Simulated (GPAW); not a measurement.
# N K-edge XANES of wurtzite (AlN)₁₋ₓ(InN)ₓ at x = 0.75, part 2 of 3

Aim: the N K edge in wurtzite (AlN)₁₋ₓ(InN)ₓ at x = 0.75, one member of a composition series.

GPAW 26.7.0; X-ray absorption from dipole matrix elements to empty bands, plane-wave PAW PBE.

So far. Step 3 (Ground state of the crystal): The mesh shows a gap of 0.52 eV. The excited electron is kept all the same, so that all members of the series, with or without a gap, are treated alike.

### Step 5. Spectrum with XCH, N atom 2

The holes are 5.5 Å apart. In GPAW the data set carries the hole's charge, so charge=0 means a charged cell and charge=-1 a neutral one. The excited electron is kept in the cell, where it fills the lowest empty states and screens the hole. After the field has converged, empty bands are computed with the density fixed and the dipole matrix elements are summed.

The absorber has 1 Al at 1.91 Å, 2 In at 2.17 Å and 1 In at 2.18 Å (distorted tetrahedral).

File xas.py:

```python
import numpy as np
from ase import Atoms
from ase.parallel import parprint, paropen
from gpaw import GPAW, PW, FermiDirac, Mixer, MixerDif, setup_paths
from gpaw.test import gen
setup_paths.insert(0, '.')
gen('N', name='fch1s', xcname='PBE', corehole=(1, 0, 1), write_xml=True)
from gpaw.mpi import world
world.barrier()

atoms = Atoms('InNInNInNInNInNInNAlNAlN',
    cell=[[6.8735, 0, 0],
     [0, 5.952626, 0],
     [0, 0, 5.52275]],
    scaled_positions=[[0.9838842, 0.996047, 0.0003713],
     [0.9737982, 0.3462618, 0.1060995],
     [0.9841738, 0.3377814, 0.5002374],
     [0.9734234, 0.9876664, 0.6061437],
     [0.2498517, 0.4961666, 0.0031508],
     [0.2496372, 0.8431492, 0.1121584],
     [0.2494773, 0.8376327, 0.5032688],
     [0.2499063, 0.4905743, 0.6121197],
     [0.5153066, 0.9960826, 0.0005269],
     [0.5260028, 0.3461542, 0.106245],
     [0.5156524, 0.3376119, 0.5004612],
     [0.5256549, 0.9874147, 0.6063051],
     [0.7498311, 0.5091856, 0.0005741],
     [0.7497162, 0.7963962, 0.1547412],
     [0.749558, 0.8246337, 0.500673],
     [0.7498669, 0.5373266, 0.6546832]],
    pbc=True)
atoms.calc = calc = GPAW(legacy_gpaw=True, mode=PW(500, force_complex_dtype=True), xc='PBE', setups={1: 'fch1s'},
    kpts={'size': (3, 3, 3), 'gamma': True}, occupations=FermiDirac(0.04),
    charge=-1, mixer=Mixer(0.1, 5, 50), maxiter=150,
    convergence={'density': 0.0001, 'eigenstates': 1e-6}, txt='scf.txt')
energy = atoms.get_potential_energy() + calc.get_reference_energy()
ef = calc.get_fermi_level()
out = dict(energy=energy, fermi=ef, forces=atoms.get_forces().tolist())
parprint(f'all-electron energy {energy:.4f} eV, Fermi level {ef:.4f} eV')
ev = np.array([[calc.get_eigenvalues(k, s) for k in range(len(calc.get_ibz_k_points()))] for s in range(calc.get_number_of_spins())])
out['homo'], out['lumo'], out['counts'] = ev[ev < ef].max(), ev[ev > ef].min(), sorted(set((ev < ef).sum((0, 2)).tolist()))
out['filled'] = (ev[:, 0] < ef).sum(1).tolist()

from ase.units import Ha
from gpaw.xas import dipole_matrix_elements
nb = int(calc.get_number_of_electrons() / 2) + 117
top, nb = nb, nb + 8 + nb // 12
nscf = calc.fixed_density(kpts={'size': (4, 4, 4), 'gamma': True}, nbands=nb,
    convergence={'bands': top, 'eigenstates': 5e-3}, maxiter=60, txt='nscf.txt')
cell = atoms.cell.array
ops = [cell.T @ U.T @ np.linalg.inv(cell.T) for U in nscf.wfs.kd.symmetry.op_scc]
filled = [62]  # bands filled in the ground state, by spin
E = np.arange(-6, 30, 0.1)
fwhm = np.interp(E, [4, 25], [0.9, 3.5])
Y, X, zero, highest = 0, 0, 1e9, 1e9
for spin in range(nscf.get_number_of_spins()):
    wfs = nscf.wfs
    mine = wfs.bd.get_slice()  # this rank's bands
    A = dipole_matrix_elements(wfs.setups[1])
    eps = np.zeros((wfs.kd.nibzkpts, nb))
    d = np.zeros((3, A.shape[1], wfs.kd.nibzkpts, nb), complex)
    for kpt in wfs.kpt_u:
        if kpt.s == spin and 1 in kpt.P_ani:
            eps[kpt.k, mine] = kpt.eps_n * Ha
            d[:, :, kpt.k, mine] = (kpt.weight * wfs.nspins / 2) ** 0.5 * np.inner(A, kpt.P_ani[1])
    world.sum(eps)
    world.sum(d)
    T = np.einsum('amkn,bmkn->abkn', d, d.conj()).real
    T = sum(np.einsum('ai,ijkn,bj->abkn', R, T, R) for R in ops) / len(ops)
    empty = np.ones_like(eps, bool) & (np.arange(nb) >= filled[spin])
    zero, highest = min(zero, eps[empty].min()), min(highest, eps[:, top - 1].min())
    lines = [(eps, T, empty)] if spin == 0 else lines + [(eps, T, empty)]
for eps, T, empty in lines:
    f = np.einsum('aakn->akn', T).reshape(3, -1)
    x = eps.ravel() - zero
    w = np.interp(x, E, fwhm) / 2.35482
    g = np.exp(-0.5 * ((E[:, None] - x) / w) ** 2) / (w * (2 * np.pi) ** 0.5)
    Y = Y + (f * empty.ravel()) @ g.T
    X = X + (f * ~empty.ravel()) @ g.T
out.update(E=E.round(2).tolist(), xas=Y.tolist(), xes=X.tolist(), zero=zero, valid=highest - zero, nk=len(eps), nb=nb)
for i in range(0, len(E), 10):
    parprint(f'{E[i]:7.2f}', *(f'{v:10.3e}' for v in Y[:, i]))
import json
with paropen('out.json', 'w') as f:
    json.dump(out, f)
```

The run is started by

```bash
$ OMP_NUM_THREADS=1 mpirun -n 4 gpaw python xas.py
```

Numbers of over 12 decimals in the logs are rounded to 6 here.

Log:

```text
Input parameters:
  charge: -1
  convergence: {density: 0.0001,
                eigenstates: 1e-06}
  kpts: {gamma: True,
         size: (3, 3, 3)}
  maxiter: 150
  mixer: {backend: pulay,
          beta: 0.1,
          method: separate,
          nmaxold: 5,
          weight: 50}
  mode: {ecut: 500.0,
         force_complex_dtype: True,
         name: pw}
  occupations: {fixmagmom: False,
                name: fermi-dirac,
                width: 0.04}
  setups: {1: fch1s}
  xc: PBE

Initialize ...

[... PAW data sets ...]

Reference energy: -984492.877906  # eV

Spin-paired calculation

[... convergence settings ...]
Symmetries present (total): 1
  [... symmetry matrices ...]

27 k-points: 3 x 3 x 3 Monkhorst-Pack grid
14 k-points in the irreducible part of the Brillouin zone
       k-points in crystal coordinates                weights
   0:     0.00000000    0.00000000    0.00000000          1/27
   1:     0.00000000    0.00000000    0.33333333          2/27
   2:     0.00000000    0.33333333   -0.33333333          2/27
   3:     0.00000000    0.33333333    0.00000000          2/27
   4:     0.00000000    0.33333333    0.33333333          2/27
   5:     0.33333333   -0.33333333   -0.33333333          2/27
   6:     0.33333333   -0.33333333    0.00000000          2/27
   7:     0.33333333   -0.33333333    0.33333333          2/27
   8:     0.33333333    0.00000000   -0.33333333          2/27
   9:     0.33333333    0.00000000    0.00000000          2/27
          ...
  13:     0.33333333    0.33333333    0.33333333          2/27

Wave functions: Plane wave expansion
  Cutoff energy: 500.000 eV
  Number of coefficients (min, max): 5697, 5750
  Pulay-stress correction: 0.000000 eV/Ang^3 (de/decut=0.000000)
  Using FFTW library
  Wavefunction extrapolation:
    Improved wavefunction reuse through dual PAW basis

Occupation numbers: Fermi-Dirac:
  width: 0.0400  # eV

Eigensolver
   Davidson(niter=2)

Densities:
  Coarse grid: 36*32*30 grid
  Fine grid: 72*64*60 grid
  Total Charge: 0.000000

Density mixing:
  Method: separate
  Backend: pulay
  Linear mixing parameter: 0.1
  old densities: 5
  Width of damping distribution: 1.1
  Damping of long wavelength oscillations: 50

[... Hamiltonian set-up ...]
Number of atoms: 16
Number of atomic orbitals: 94
Number of bands in calculation: 79
Number of valence electrons: 125
Bands to converge: occupied

... initialized

Initializing position-dependent things.

Density initialized from atomic densities
Creating initial wave functions:
  79 bands from LCAO basis set

Positions:
   0 In     6.762728    5.929095    0.002051    ( 0.0000,  0.0000,  0.0000)
   1 N      6.693402    2.061167    0.585961    ( 0.0000,  0.0000,  0.0000)
   2 In     6.764719    2.010686    2.762686    ( 0.0000,  0.0000,  0.0000)
   3 N      6.690826    5.879209    3.347580    ( 0.0000,  0.0000,  0.0000)
   4 In     1.717356    2.953494    0.017401    ( 0.0000,  0.0000,  0.0000)
   5 N      1.715881    5.018952    0.619423    ( 0.0000,  0.0000,  0.0000)
   6 In     1.714782    4.986114    2.779428    ( 0.0000,  0.0000,  0.0000)
[...]
13 N      5.153174    4.740649    0.854597    ( 0.0000,  0.0000,  0.0000)
  14 Al     5.152087    4.908736    2.765092    ( 0.0000,  0.0000,  0.0000)
  15 N      5.154210    3.198504    3.615652    ( 0.0000,  0.0000,  0.0000)

Unit cell:
           periodic     x           y           z      points  spacing
  1. axis:    yes    6.873500    0.000000    0.000000    36     0.1909
  2. axis:    yes    0.000000    5.952626    0.000000    32     0.1860
  3. axis:    yes    0.000000    0.000000    5.522750    30     0.1841

  Lengths:   6.873500   5.952626   5.522750
  Angles:   90.000000  90.000000  90.000000

Effective grid spacing dv^(1/3) = 0.1870

iter:   1  -128.102189
iter:   2  -117.484981   -1.03  -0.86
iter:   3  -106.242715   -0.47  -0.96
iter:   4  -106.217423   -2.02  -1.33
iter:   5  -106.150387   -2.03  -1.38
iter:   6  -106.024733   -1.64  -1.80
iter:   7  -105.887787   -2.50  -2.01
iter:   8  -105.880240   -3.36  -2.43
iter:   9  -105.874528c  -3.76  -2.47
iter:  10  -105.874605c  -4.02  -2.94
iter:  11  -105.874042c  -4.86  -3.11
iter:  12  -105.874037c  -5.74  -3.35
iter:  13  -105.874000c  -5.79  -3.46
iter:  14  -105.873997c  -6.82c -3.88
iter:  15  -105.873999c  -6.57c -3.98
iter:  16  -105.873997c  -7.65c -4.37c

Converged after 16 iterations.

Dipole moment: (27.989794, 15.242254, -6.951092) |e|*Ang

Energy contributions relative to reference atoms: (reference = -984492.877906)

Kinetic:       +193.996891
Potential:     -173.245181
External:        +0.000000
XC:            -126.471487
Entropy (-ST):   -0.015235
Local:           -0.146603
SIC:             +0.000000
--------------------------
Free energy:   -105.881615
Extrapolated:  -105.873997

Showing only first 2 kpts
 Kpt  Band  Eigenvalues  Occupancy
  0    60      6.34954    2.00000
  0    61      6.42561    2.00000
  0    62      6.79191    2.00000
  0    63      9.54264    0.00000

  1    60      6.18724    2.00000
  1    61      6.29271    2.00000
  1    62      8.38798    2.00000
[...]
Fermi level: 8.93026

No gap
No difference between direct/indirect transitions

Forces in eV/Ang:
  0 In    0.16527   -0.95936   -0.28821
  1 N    -1.10905    0.53935   -0.30809
  2 In    0.16969   -0.07802    0.85288
  3 N    -0.13424    0.25337   -0.07823
  4 In    0.93281    0.40393   -0.31275
  5 N    -0.26113    0.04163    0.01422
  6 In    0.15229    0.13251    0.00082
[...]
13 N     0.32153   -0.36946    0.08125
 14 Al   -0.17793    0.16658    0.11879
 15 N     0.33459   -0.05556    0.23937
Scalar-relativistic atomic PBE calculation for N (Nitrogen, Z=7)
Core hole in 1s state (1s occupation: 1.0)
300 radial gridpoints.
|------------------------------------------------|
|------------------------------------------------|
[... the atom generator's iteration count ...]

Energy contributions:
-------------------------
Kinetic:      +38.893141
XC:            -4.740592
Potential:    -73.160590
-------------------------
Total:        -39.008042

state      eigenvalue         ekin         rmax
-----------------------------------------------
1s^1.0 :   -16.784323    23.680985        0.144
2s^2.0 :    -1.344151     3.188451        0.910
2p^3.0 :    -0.921356     2.945085        0.787
-----------------------------------------------
(units: Bohr and Hartree)

Generating PAW setup
Kinetic energy of the core from tauc = 23.696066
Cutoffs:
rc(s)=1.140
rc(p)=1.000
rc(d)=1.090
rc(vbar)=1.120
rc(comp)=1.090
rc(nct)=1.140

Kinetic energy of the core states: 23.680985
Charge: 1.0
Core electrons: 1.0
Valence electrons: 5.0
Pseudo-core charge: 0.003697
Shape function alpha=8.417
Pseudo-electron charge 4.916039
state    eigenvalue         norm
--------------------------------
2s(2) :    -1.344151     1.101188
*s    :    -0.344151
2p(3) :    -0.921356     0.903322
*p    :     0.078644
*d    :     0.000000
--------------------------------

Diagonalizing with gridspacing h=0.050

state   all-electron     PAW
-------------------------------
2s:      -1.344151    -1.345632
2p:      -0.921356    -0.925433
*d:                   -0.065555
*f:                   -0.013847
-------------------------------
all-electron energy -984598.7519 eV, Fermi level 8.9303 eV
[...]
27.00  9.920e-05  8.421e-05  9.665e-05
  28.00  9.402e-05  8.118e-05  8.932e-05
  29.00  8.816e-05  7.765e-05  8.443e-05
```

It took 4 min on 4 MPI ranks of Arm Neoverse V1, shared host; peak memory 0.63 GiB; 16 min of CPU time.

The N K spectrum, N atom 2, excited-electron core hole (neutral cell) (energy from the bottom of the conduction band, which holds the excited electron; intensity scaled to a mean of 1 over the first 20 eV):

```
E (eV)  isotropic  ε ∥ x  ε ∥ y  ε ∥ z
  -2.0       0.00   0.00   0.00   0.00
  -0.5       0.00   0.00   0.00   0.00
   1.0       0.09   0.14   0.09   0.06
   2.5       0.98   1.13   0.94   0.89
   4.0       1.98   1.77   1.99   2.16
   5.5       2.12   1.38   2.68   2.30
   7.0       1.39   1.26   1.29   1.61
   8.5       1.52   2.01   1.14   1.40
  10.0       1.09   1.42   1.09   0.74
  11.5       0.90   0.98   1.16   0.55
  13.0       0.68   0.61   0.64   0.78
  14.5       0.46   0.38   0.37   0.62
  16.0       0.51   0.54   0.41   0.60
  17.5       0.68   0.78   0.54   0.72
  19.0       0.80   0.94   0.77   0.68
  20.5       0.88   0.99   1.02   0.64
  22.0       1.00   1.02   1.17   0.81
  23.5       1.04   1.02   1.08   1.03
  25.0       0.97   0.97   0.89   1.05
  26.5       0.87   0.91   0.78   0.91
  28.0       0.79   0.85   0.73   0.80
```

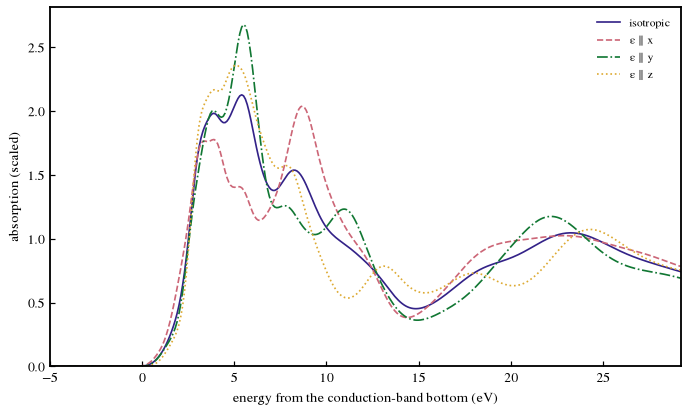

The N K edge, N atom 2, excited-electron core hole (neutral cell): main maxima at 3.9, 5.4 and 8.2 eV.

Main maxima below 24 eV (height): 3.9 eV (1.98), 5.4 eV (2.13), 8.2 eV (1.54) and 23.2 eV (1.05). A K edge sees empty p states on the absorber.

The total-energy difference is 405.02 eV. One term is added: -7.82 eV, since the hole is spin-paired here and a spin-polarised one costs that much less in the free atom (computed apart). The photon energy is then 397.20 eV. The functional leaves an error of a few eV in such absolute values.

### Step 6. Cell without a hole, the energy reference

The absorbing element, whose data set is made anew, changes for the next run, so it gets a reference energy of its own.

File scf.py:

```python
import numpy as np
from ase import Atoms
from ase.parallel import parprint, paropen
from gpaw import GPAW, PW, FermiDirac, Mixer, MixerDif, setup_paths
from gpaw.test import gen
setup_paths.insert(0, '.')
gen('Al', name='nch1s', xcname='PBE', corehole=(1, 0, 0), write_xml=True)
from gpaw.mpi import world
world.barrier()

atoms = Atoms('InNInNInNInNInNInNAlNAlN',
    cell=[[6.8735, 0, 0],
     [0, 5.952626, 0],
     [0, 0, 5.52275]],
    scaled_positions=[[0.9838842, 0.996047, 0.0003713],
     [0.9737982, 0.3462618, 0.1060995],
     [0.9841738, 0.3377814, 0.5002374],
     [0.9734234, 0.9876664, 0.6061437],
     [0.2498517, 0.4961666, 0.0031508],
     [0.2496372, 0.8431492, 0.1121584],
     [0.2494773, 0.8376327, 0.5032688],
     [0.2499063, 0.4905743, 0.6121197],
     [0.5153066, 0.9960826, 0.0005269],
     [0.5260028, 0.3461542, 0.106245],
     [0.5156524, 0.3376119, 0.5004612],
     [0.5256549, 0.9874147, 0.6063051],
     [0.7498311, 0.5091856, 0.0005741],
     [0.7497162, 0.7963962, 0.1547412],
     [0.749558, 0.8246337, 0.500673],
     [0.7498669, 0.5373266, 0.6546832]],
    pbc=True)
atoms.calc = calc = GPAW(legacy_gpaw=True, mode=PW(500, force_complex_dtype=True), xc='PBE', setups={12: 'nch1s'},
    kpts={'size': (3, 3, 3), 'gamma': True}, occupations=FermiDirac(0.02),
    charge=0, mixer=Mixer(0.1, 5, 50), maxiter=150,
    convergence={'density': 0.0001, 'eigenstates': 1e-6}, txt='scf.txt')
energy = atoms.get_potential_energy() + calc.get_reference_energy()
ef = calc.get_fermi_level()
out = dict(energy=energy, fermi=ef, forces=atoms.get_forces().tolist())
parprint(f'all-electron energy {energy:.4f} eV, Fermi level {ef:.4f} eV')
ev = np.array([[calc.get_eigenvalues(k, s) for k in range(len(calc.get_ibz_k_points()))] for s in range(calc.get_number_of_spins())])
out['homo'], out['lumo'], out['counts'] = ev[ev < ef].max(), ev[ev > ef].min(), sorted(set((ev < ef).sum((0, 2)).tolist()))
out['filled'] = (ev[:, 0] < ef).sum(1).tolist()
import json
with paropen('out.json', 'w') as f:
    json.dump(out, f)
```

The run is started by

```bash
$ OMP_NUM_THREADS=1 mpirun -n 4 gpaw python scf.py
```

Log:

```text
Input parameters:
  convergence: {density: 0.0001,
                eigenstates: 1e-06}
  kpts: {gamma: True,
         size: (3, 3, 3)}
  maxiter: 150
  mixer: {backend: pulay,
          beta: 0.1,
          method: separate,
          nmaxold: 5,
          weight: 50}
  mode: {ecut: 500.0,
         force_complex_dtype: True,
         name: pw}
  occupations: {fixmagmom: False,
                name: fermi-dirac,
[...]
3s(2) :    -0.284901     1.047805
*s    :     0.715099
3p(1) :    -0.099662     0.998886
*p    :     0.900338
*d    :     0.000000
--------------------------------

Diagonalizing with gridspacing h=0.050

state   all-electron     PAW
-------------------------------
3s:      -0.284901    -0.284982
3p:      -0.099662    -0.099717
*d:                    0.026616
*f:                    0.063447
-------------------------------
all-electron energy -985003.7738 eV, Fermi level 6.7635 eV
[key lines of the parts left out:]
Converged after 16 iterations.
Dipole moment: (26.901181, 15.271519, -6.984698) |e|*Ang
Free energy:    -90.637048
Fermi level: 6.76353
```

It took 57 s on 4 MPI ranks; peak memory 0.32 GiB; 3.8 min of CPU time.

Reference energy: -985003.774 eV with the cores included.

[end of part 2 of 3]

[Banner, clock and machine lines of the logs are left out without a mark of their own.]

[Logs are printed without paths, hosts, clocks, repeated set-up lines and the standing remarks that a program may print on its own settings, such as how far it seeks lower states.]

[Hosts, paths, dates, database ids (printed as entryN), source tags and the programs' standing remarks are cut or masked in the printed files.]

[Lists of maxima count a maximum above −3 eV only where it reaches 4 % of the highest in the window and stands out from its surroundings by 2 % of it (1.5 % where it reaches 55 %); shoulders and weaker maxima are passed over, and of the rest the first, up to two pre-edge ones and the few strongest are named.]
